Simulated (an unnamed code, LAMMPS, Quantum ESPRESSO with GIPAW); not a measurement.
# Si4Al4H10O19: from melt to NMR spectrum, part 3 of 3

LAMMPS, the unnamed code and Quantum ESPRESSO with GIPAW; PBE.

So far. Step 1 (Making the glass): After the quench: 10 Li replaced by H on a nearby oxygen, under-bonded ones first and one H each. Step 3 (Field gradients): The largest coupling is 19.6 MHz, on Al7 (Al[5]).

## Step 5: Shieldings

Level of this step: DFT, PBE, plane-wave PAW (pslibrary 1.0.0 recipes), scalar-relativistic, GIPAW shieldings (Quantum ESPRESSO with GIPAW).

A weak, long-wave magnetic field induces currents, and the field that they make at each nucleus is its shielding.

nmr.in reads:

```
&inputgipaw
  job = 'nmr'
  prefix = 'x'
  tmp_dir = './tmp/'
  restart_mode = 'from_scratch'
  verbosity = 'low'
  q_gipaw = 0.01
  spline_ps = .true.
  conv_threshold = 1.0d-12
  use_nmr_macroscopic_shape = .false.
  pawproj(1) = .true.
  pawproj(2) = .true.
  pawproj(3) = .true.
  pawproj(4) = .true.
/
```

Run with:

```bash
$ mpirun -np 4 gipaw.x -in nmr.in > nmr.out
```

The log of the run:

```text
[banner, memory and clock lines left out]
[a note of our patched build left out]

     Parallelizing q-star over 1 images

     IMPORTANT: XC functional enforced from input :
     Exchange-correlation= PBE
                           (   1   4   3   4   0   0   0)
     Any further DFT definition will be discarded
     Please, verify this is what you really want

     Check: negative core charge=   -0.000003
[...]
projs nearly linearly dependent: l=0  n1,n2= 1, 2  s=  0.99968852
[...]
alpha_pv=     40.4045 eV

     spline_ps is .false., expect some extrapolation errors

     q-space interpolation up to    60.00 Rydberg

     GIPAW job: nmr
     NMR macroscopic correction: no
[...]
Computing the magnetic susceptibility     isolve=0    ethr=  0.1000E-11
     Starting from scratch
     k-point #    1 of     4      pool #  1
[...]
End of magnetic susceptibility calculation

     f-sum rule (1st term):
          -142.7734         -0.0678         -0.0047
            -0.0674       -142.8032         -0.0044
            -0.0041         -0.0048       -142.7411

     f-sum rule (2nd term):
            -3.1967          0.0672          0.0047
             0.0661         -3.1568          0.0032
             0.0042          0.0040         -3.2293

     f-sum rule (should be  -145.9897):
          -145.9701         -0.0006         -0.0000
            -0.0013       -145.9601         -0.0012
             0.0001         -0.0009       -145.9704

[... susceptibilities left out ...]
     Contributions to the NMR chemical shifts: -------------------------------

     Macroscopic shape contribution in ppm:                    0.00
             0.0000          0.0000          0.0000
             0.0000          0.0000          0.0000
             0.0000          0.0000          0.0000

     Core contribution in ppm:

     Atom  1  Si  pos: (  0.452357  0.715825  0.601521)  core sigma:         837.79
     Atom  2  Si  pos: (  0.238664  0.743620  0.937339)  core sigma:         837.79
     Atom  3  Si  pos: (  0.533335  0.300852  0.202283)  core sigma:         837.79
     Atom  4  Si  pos: (  0.819069  0.572883  0.265074)  core sigma:         837.79
     Atom  5  Al  pos: (  0.556905  0.317758  0.749128)  core sigma:         766.76
     Atom  6  Al  pos: (  0.093874  0.249452  0.249874)  core sigma:         766.76
     Atom  7  Al  pos: (  0.764504  0.016950  0.451104)  core sigma:         766.76
     Atom  8  Al  pos: (  0.148271  0.341307  0.829160)  core sigma:         766.76
     Atom  9  H   pos: (  1.038082  0.050870  0.961826)  core sigma:           0.00
     Atom 10  H   pos: (  0.691168  0.584769  0.978264)  core sigma:           0.00
     Atom 11  H   pos: (  0.297097  0.534859  0.404237)  core sigma:           0.00
     Atom 12  H   pos: (  0.529003  0.000200  0.219297)  core sigma:           0.00
     Atom 13  H   pos: (  0.331496  0.087852  0.725467)  core sigma:           0.00
[...]
Atom 18  H   pos: (  1.002824  0.757264  0.413847)  core sigma:           0.00
     Atom 19  O   pos: (  0.239125  0.527732  0.936035)  core sigma:         271.07
     Atom 20  O   pos: (  0.553498  0.543726  0.687672)  core sigma:         271.07
     Atom 21  O   pos: (  0.585026  0.336168 -0.005009)  core sigma:         271.07
     Atom 22  O   pos: (  0.351660  0.832971  0.767699)  core sigma:         271.07
     Atom 23  O   pos: (  0.622012  0.094265  0.249710)  core sigma:         271.07
[...]
Atom 37  O   pos: (  0.722270  0.188409  0.630388)  core sigma:         271.07

     Bare contribution in ppm:

     Atom  1  Si  pos: (  0.452357  0.715825  0.601521)  bare sigma:         -27.24
[...]
Atom  2  Si  pos: (  0.238664  0.743620  0.937339)  bare sigma:         -28.09
[...]
Atom  3  Si  pos: (  0.533335  0.300852  0.202283)  bare sigma:         -27.24
[...]
Atom 13  H   pos: (  0.331496  0.087852  0.725467)  Total sigma:          15.41
[...]
H      13    anisotropy:     29.02    eta:    0.1456
[...]
Atom 14  H   pos: (  0.014296  0.471605  0.569186)  Total sigma:          19.68
[...]
H      14    anisotropy:     18.90    eta:    0.3128
[...]
Atom 15  H   pos: (  0.836328  0.269691  0.637062)  Total sigma:          10.25
[...]
H      15    anisotropy:     39.08    eta:    0.1210
[...]
Atom 16  H   pos: (  0.309679  0.781727  0.250210)  Total sigma:          16.00
[...]
H      16    anisotropy:     26.27    eta:    0.1533
[...]
Atom 17  H   pos: (  0.927901  0.758534  0.961131)  Total sigma:          12.28
[...]
H      17    anisotropy:     34.67    eta:    0.0642
[...]
Atom 18  H   pos: (  1.002824  0.757264  0.413847)  Total sigma:          17.58
[...]
H      18    anisotropy:     16.82    eta:    0.4247
[...]
Atom 19  O   pos: (  0.239125  0.527732  0.936035)  Total sigma:         204.27
[...]
O      19    anisotropy:     47.97    eta:    0.1734
[...]
Atom 20  O   pos: (  0.553498  0.543726  0.687672)  Total sigma:         208.20
[...]
O      20    anisotropy:     55.04    eta:    0.2975
[...]
Atom 21  O   pos: (  0.585026  0.336168 -0.005009)  Total sigma:         198.86
[...]
O      21    anisotropy:     59.75    eta:    0.3166
[...]
Atom 22  O   pos: (  0.351660  0.832971  0.767699)  Total sigma:         191.51
[...]
O      22    anisotropy:     46.38    eta:    0.6754
[...]
Atom 23  O   pos: (  0.622012  0.094265  0.249710)  Total sigma:         207.64
[...]
O      23    anisotropy:     42.38    eta:    0.3511
[...]
Atom 24  O   pos: (  0.980743  0.400036  0.677838)  Total sigma:         234.46
[...]
O      24    anisotropy:     34.01    eta:    0.6686
[...]
Atom 25  O   pos: (  0.335855  0.845828  0.135606)  Total sigma:         222.15
[...]
O      25    anisotropy:     53.94    eta:    0.1482
[...]
Atom 26  O   pos: (  0.643256  0.452835  0.323255)  Total sigma:         187.68
[...]
O      26    anisotropy:     41.22    eta:    0.9859
[...]
Atom 27  O   pos: ( -0.020736  0.099504  0.383030)  Total sigma:         226.43
[...]
O      27    anisotropy:     64.83    eta:    0.3576
[...]
Atom 28  O   pos: (  0.327762  0.297743  0.272081)  Total sigma:         209.92
[...]
O      28    anisotropy:     59.46    eta:    0.1135
[...]
Atom 29  O   pos: (  0.569928  0.859841  0.496256)  Total sigma:         191.89
[...]
O      29    anisotropy:     56.02    eta:    0.5973
[...]
Atom 30  O   pos: (  0.870865  0.744717  0.405484)  Total sigma:         197.78
[...]
O      30    anisotropy:     73.68    eta:    0.9739
[...]
Atom 31  O   pos: (  0.332711  0.222128  0.717824)  Total sigma:         245.57
[...]
O      31    anisotropy:    -18.54    eta:    0.3970
[...]
Atom 32  O   pos: (  0.034485  0.830496  0.909127)  Total sigma:         206.01
[...]
O      32    anisotropy:    -38.66    eta:    0.8062
[...]
Atom 33  O   pos: (  0.062909  0.211200  0.006984)  Total sigma:         236.50
[...]
O      33    anisotropy:     34.97    eta:    0.7832
[...]
Atom 34  O   pos: (  0.281471  0.652317  0.464508)  Total sigma:         215.73
[...]
O      34    anisotropy:     58.73    eta:    0.5381
[...]
Atom 35  O   pos: (  1.001612  0.460881  0.267476)  Total sigma:         190.29
[...]
O      35    anisotropy:     49.26    eta:    0.2934
[...]
Atom 36  O   pos: (  0.767775  0.677349  0.073066)  Total sigma:         215.00
[...]
O      36    anisotropy:     42.53    eta:    0.7756
[...]
Atom 37  O   pos: (  0.722270  0.188409  0.630388)  Total sigma:         223.22
[...]
O      37    anisotropy:    -46.90    eta:    0.6423
[...]
```

This build of gipaw.x prints that it isn't audited and that its numbers are no references by themselves.

The f-sum rule, a check on cutoff and mesh, is missed by at most 0.030 electrons on its diagonal, or 8.0e-4 an atom.

## Step 6: Sites, surroundings and shifts

To read the numbers as a spectroscopist would, each atom is sorted by its first and second neighbours.

To turn shieldings into shifts, lines fitted to measured solids are used. 29Si: δ = (307.6 − σ) / 1.246, zero at TMS, fitted to 11 measured sites in Al2Si2O5(OH)4, Al2SiO5, BaSiO3, Li2Si2O5, LiAlSi2O6, Mg3Si4O10(OH)2, Na2Si2O5, SiO2 and SrLi2SiO4 and others, with a scatter of 1.4 ppm (standard error over the points kept); 27Al: δ = (560.1 − σ) / 0.902, zero at aqueous Al3+, fitted to 7 measured sites in Al2O3, Al2PO4(OH)3, Al2SiO5, AlOOH, AlPO4 and Na2Al2B2O7, with a scatter of 4.0 ppm (standard error over the points kept); 17O: δ = (263.5 − σ) / 1.182, zero at liquid water, fitted to 7 measured sites in Al2O3, Li2SO4·H2O, MgO, Na2Si2O5 and SiO2, with a scatter of 5.0 ppm (standard error over the points kept). Those crystals were relaxed in atoms and cell by the unnamed code on the PAW set used for this model (soft_1). The σ that goes into the lines is σ_iso plus the shape term of a spherical sample, 7.6 ppm here. No line is used for 1H: its fit to 5 measured sites scatters by 1.0 ppm, over our bar. The silicon line rests on four-coordinate oxides alone. Of the shifts, some of 27Al (fitted from 12.6 to 70.3 ppm) lie beyond the fitted range, where the error can exceed the scatter.

The shieldings hold no macroscopic shape term. Neighbours count within bond cut-offs, each next neighbour once, also across a shared edge; Qn counts bridges to any network cation, and angles are those at anions between two network cations; modifiers count anions within a fixed reach (Li 2.6, Na and Ca 3.0, Sr 3.2, Ba 3.4, K 3.45 Å to O), and bonds to H stay out of an anion's mean; (×n) marks like atoms. Qn is a tetrahedron with n bridging anions; a number in brackets is a coordination number. C_Q is for 27Al, 2H and 17O.

| atom | surroundings | further | mean bond (Å) | bridge angle (°) | σ_iso (ppm) | span (ppm) | δ_iso (ppm) | C_Q (MHz) | η_Q |
| --- | --- | --- | --- | --- | --- | --- | --- | --- | --- |
| Si1 | Q3 | next 2 Al, 1 Si | 1.639 | 146 | 413.6 | 86.9 | -91.2 | - | - |
| Si2 | Q2 | next 1 Al, 1 Si | 1.640 | 134 | 400.6 | 34.4 | -80.8 | - | - |
| Si3 | Q4 | next 3 Al, 1 Si | 1.640 | 142 | 415.8 | 89.2 | -93.0 | - | - |
| Si4 | Q3 | next 2 Al, 1 Si | 1.641 | 134 | 402.0 | 60.8 | -81.8 | - | - |
| Al5 | Al[4] | next 2 Al, 2 Si | 1.769 | 143 | 494.4 | 39.1 | 64.3 | 6.52 | 0.10 |
| Al6 | Al[4] | next 2 Al, 2 Si | 1.769 | 141 | 496.3 | 89.2 | 62.2 | -11.69 | 0.38 |
| Al7 | Al[5] | next 2 Al, 3 Si | 1.868 | 142 | 520.9 | 83.0 | 34.9 | -19.59 | 0.38 |
| Al8 | Al[4] | next 2 Al, 1 Si | 1.766 | 127 | 482.4 | 42.4 | 77.7 | 6.92 | 0.48 |
| H9 | H on an Al-O-Al bridge | next anion at 1.52 Å | 1.020 | - | 11.08 | 38.7 | - | 0.157 | 0.09 |
| H10 | H of Si-OH | next anion at 2.15 Å | 0.980 | - | 17.20 | 22.6 | - | 0.263 | 0.05 |
| H11 | H of Si-OH | next anion at 2.02 Å | 0.984 | - | 17.51 | 22.6 | - | 0.250 | 0.04 |
| H12 | H on an Al-O-Si bridge | next anion at 1.75 Å | 1.004 | - | 13.98 | 29.4 | - | 0.196 | 0.14 |
| H13 | H on an Al-O-Al bridge | next anion at 1.79 Å | 0.995 | - | 15.41 | 30.4 | - | 0.217 | 0.10 |
| H14 | H of Al-OH | next anion at 2.23 Å | 0.972 | - | 19.68 | 20.9 | - | 0.286 | 0.05 |
| H15 | H on an Al-O-Al bridge | next anion at 1.47 Å | 1.038 | - | 10.25 | 40.7 | - | 0.129 | 0.13 |
| H16 | H of Si-OH | next anion at 1.86 Å | 0.991 | - | 16.00 | 27.6 | - | 0.229 | 0.08 |
| H17 | H of Si-OH | next anion at 1.59 Å | 1.003 | - | 12.28 | 35.4 | - | 0.192 | 0.08 |
| H18 | H on an Al-O-Si bridge | next anion at 2.25 Å | 0.983 | - | 17.58 | 19.2 | - | 0.256 | 0.09 |
| O19 | bridging Al-O-Si | - | 1.662 | 143 | 204.3 | 50.7 | 43.7 | -4.67 | 0.11 |
| O20 | bridging Al-O-Si | - | 1.671 | 151 | 208.2 | 60.5 | 40.4 | -4.92 | 0.38 |
| O21 | bridging Al-O-Si | - | 1.670 | 158 | 198.9 | 66.1 | 48.3 | -4.88 | 0.31 |
| O22 | bridging Si-O-Si | - | 1.663 | 125 | 191.5 | 56.8 | 54.5 | -4.69 | 0.84 |
| O23 | bridging Al-OH-Si | - | 1.807 | 130 | 207.6 | 47.3 | 40.8 | 7.39 | 0.66 |
| O24 | Al-OH | - | 1.737 | - | 234.5 | 41.6 | 18.1 | -7.72 | 0.50 |
| O25 | Si-OH | - | 1.659 | - | 222.1 | 56.6 | 28.6 | -7.01 | 0.85 |
| O26 | bridging Si-O-Si | - | 1.642 | 128 | 187.7 | 54.8 | 57.7 | -5.71 | 0.32 |
| O27 | bridging Al-O-Al | - | 1.735 | 145 | 226.4 | 72.6 | 24.9 | -3.69 | 0.36 |
| O28 | bridging Al-O-Si | - | 1.691 | 154 | 209.9 | 61.7 | 38.9 | -4.90 | 0.39 |
| O29 | bridging Al-O-Si | - | 1.679 | 161 | 191.9 | 67.2 | 54.2 | -4.74 | 0.14 |
| O30 | bridging Al-OH-Si | - | 1.858 | 130 | 197.8 | 97.6 | 49.2 | -7.05 | 0.95 |
| O31 | bridging Al-OH-Al | - | 1.820 | 116 | 245.6 | 21.0 | 8.7 | -6.47 | 0.92 |
| O32 | Si-OH | - | 1.655 | - | 206.0 | 49.0 | 42.2 | -6.03 | 0.86 |
| O33 | bridging Al-OH-Al | - | 1.806 | 122 | 236.5 | 44.1 | 16.4 | 5.47 | 0.82 |
| O34 | Si-OH | - | 1.687 | - | 215.7 | 69.3 | 34.0 | -7.06 | 0.63 |
| O35 | bridging Al-O-Si | - | 1.671 | 144 | 190.3 | 54.1 | 55.5 | -4.17 | 0.14 |
| O36 | Si-OH | - | 1.661 | - | 215.0 | 53.5 | 34.6 | -7.28 | 0.69 |
| O37 | bridging Al-OH-Al | - | 1.823 | 146 | 223.2 | 56.9 | 27.7 | 5.20 | 0.44 |

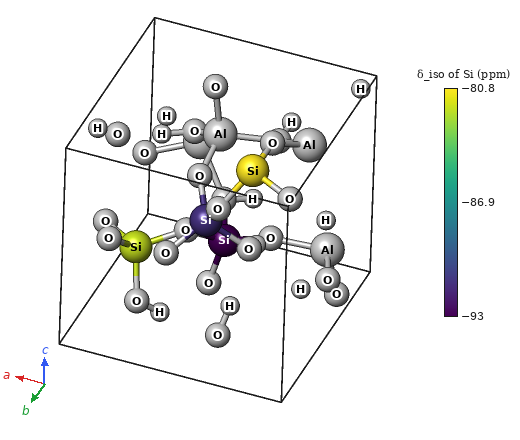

The Si atoms coloured by δ_iso. Bonds to atoms that aren't drawn are left out. Some periodic images of atoms are drawn too.

Gathered by surroundings (P_Q = |C_Q| (1 + η²/3)^½):

| nucleus | surroundings | atoms | scale | mean (ppm) | range (ppm) | mean P_Q (MHz) |
| --- | --- | --- | --- | --- | --- | --- |
| 29Si | Q2 | 1 | δ_iso | -80.8 | - | - |
| 29Si | Q3 | 2 | δ_iso | -86.5 | -91.2 to -81.8 | - |
| 29Si | Q4 | 1 | δ_iso | -93.0 | - | - |
| 27Al | Al[4] | 3 | δ_iso | 68.1 | 62.2 to 77.7 | 8.56 |
| 27Al | Al[5] | 1 | δ_iso | 34.9 | - | 20.07 |
| 1H | H on an Al-O-Al bridge | 3 | σ_iso | 12.25 | 10.25 to 15.41 | - |
| 1H | H of Si-OH | 4 | σ_iso | 15.75 | 12.28 to 17.51 | - |
| 1H | H on an Al-O-Si bridge | 2 | σ_iso | 15.78 | 13.98 to 17.58 | - |
| 1H | H of Al-OH | 1 | σ_iso | 19.68 | - | - |
| 17O | bridging Si-O-Si | 2 | δ_iso | 56.1 | 54.5 to 57.7 | 5.51 |
| 17O | bridging Al-O-Si | 6 | δ_iso | 46.8 | 38.9 to 55.5 | 4.77 |
| 17O | bridging Al-OH-Si | 2 | δ_iso | 45.0 | 40.8 to 49.2 | 7.97 |
| 17O | Si-OH | 4 | δ_iso | 34.8 | 28.6 to 42.2 | 7.47 |
| 17O | bridging Al-O-Al | 1 | δ_iso | 24.9 | - | 3.76 |
| 17O | Al-OH | 1 | δ_iso | 18.1 | - | 8.04 |
| 17O | bridging Al-OH-Al | 3 | δ_iso | 17.6 | 8.7 to 27.7 | 6.25 |

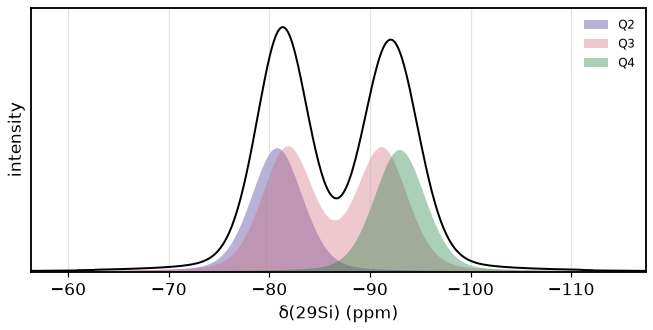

Simulated spectrum: 29Si MAS at 25 kHz, 23.5 T (198.9 MHz), lines broadened by 6 ppm; rigid lattice, with dipolar and J couplings left out. Well-separated maxima, weaker and overlapping ones left out (ppm: height): -81.4: 1.00, -92.1: 0.95.

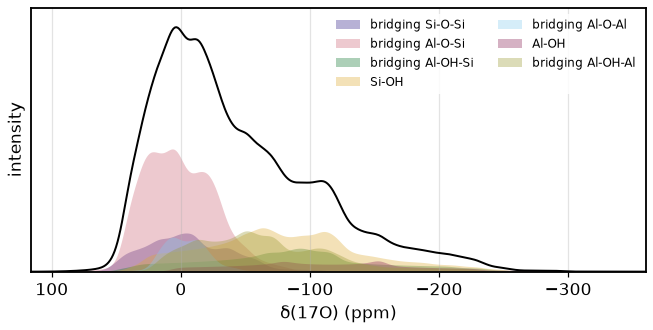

Simulated spectrum: 17O fast MAS, 9.4 T (54.3 MHz), central transition to second order, lines broadened by 12 ppm; rigid lattice, with dipolar and J couplings and satellite transitions left out. Well-separated maxima, weaker and overlapping ones left out (ppm: height): 4: 1.00.

## Step 7: What came out

```yaml
non_bridging_anions_with_oh_per_network_cation: 0.62
29si_in_q2: 1 atom, mean δ_iso -80.8 ppm
29si_in_q3: 2 atoms, mean δ_iso -86.5 ppm
29si_in_q4: 1 atom, mean δ_iso -93.0 ppm
27al_al_with_4_neighbours: 3 atoms, mean δ_iso 68.1 ppm, mean P_Q 8.56 MHz
27al_al_with_5_neighbours: 1 atom, mean δ_iso 34.9 ppm, mean P_Q 20.07 MHz
1h_h_on_an_al_o_al_bridge: 3 atoms, mean σ_iso 12.25 ppm
1h_h_of_si_oh: 4 atoms, mean σ_iso 15.75 ppm
1h_h_on_an_al_o_si_bridge: 2 atoms, mean σ_iso 15.78 ppm
1h_h_of_al_oh: 1 atom, mean σ_iso 19.68 ppm
17o_bridging_si_o_si: 2 atoms, mean δ_iso 56.1 ppm, mean P_Q 5.51 MHz
17o_bridging_al_o_si: 6 atoms, mean δ_iso 46.8 ppm, mean P_Q 4.77 MHz
17o_bridging_al_oh_si: 2 atoms, mean δ_iso 45.0 ppm, mean P_Q 7.97 MHz
17o_si_oh: 4 atoms, mean δ_iso 34.8 ppm, mean P_Q 7.47 MHz
17o_bridging_al_o_al: 1 atom, mean δ_iso 24.9 ppm, mean P_Q 3.76 MHz
17o_al_oh: 1 atom, mean δ_iso 18.1 ppm, mean P_Q 8.04 MHz
17o_bridging_al_oh_al: 3 atoms, mean δ_iso 17.6 ppm, mean P_Q 6.25 MHz
```

In words: The 37 atoms fall into 16 classes of surroundings; 29Si covers δ_iso -93.0 to -80.8 ppm over Q2, Q3 and Q4. The mean 29Si shift falls with the number of bridging anions, by 6 ppm per bridge from Q2 to Q4, the order on which Qn assignments rest, though with so few atoms angles weigh in as well. Higher coordination shields Al: the mean shift drops by 33 ppm for each further neighbour, judged on single atoms in some classes. The shorter a proton's hydrogen bond, the less it is shielded (correlation +0.96 over 10 atoms). Al-O-Si bridges have a mean P_Q of 4.8 MHz and Si-O-Si bridges 5.5 MHz. The cell grew by 3.1 % in volume. A cell this small, quenched at 10 K/ps, samples local units but gives no reliable shares of them. Strain and the lack of motion tend to raise the couplings of tetrahedral and modifier sites above measured ones. The protons were placed by hand on the quenched network, so some sit on bridging oxygens, where a real glass might have hydrolysed the bridge. In tests on four oxide crystals this set-up gave field gradients 4 to 9 % above those of a second PAW code at oxygen, and 6 % below at Al in corundum. Shieldings of H without the shape term lie 7.6 ppm below those of a spherical sample. Hydrogen's values are less sure: it is a fixed classical nucleus here, and the bulk susceptibility matters on its narrow scale. The k mesh (2×2×2, shifted) is coarse and was not converged for this cell.

[Banner, clock, file and message-heading lines were taken out of the pw.x and gipaw.x logs.]

[Logs are printed without paths, hosts, clocks, repeated set-up lines and the standing remarks that a program may print on its own settings, such as how far it seeks lower states.]

[Hosts, paths, dates, database ids (printed as entryN), source tags and the programs' standing remarks are cut or masked in the printed files.]

[Where a shifted k mesh is named, it is that of the shielding runs; field gradients and relaxations by the unnamed code can have run on the unshifted mesh.]

[This study's Quantum ESPRESSO runs used a patched development version (8.0dev).]
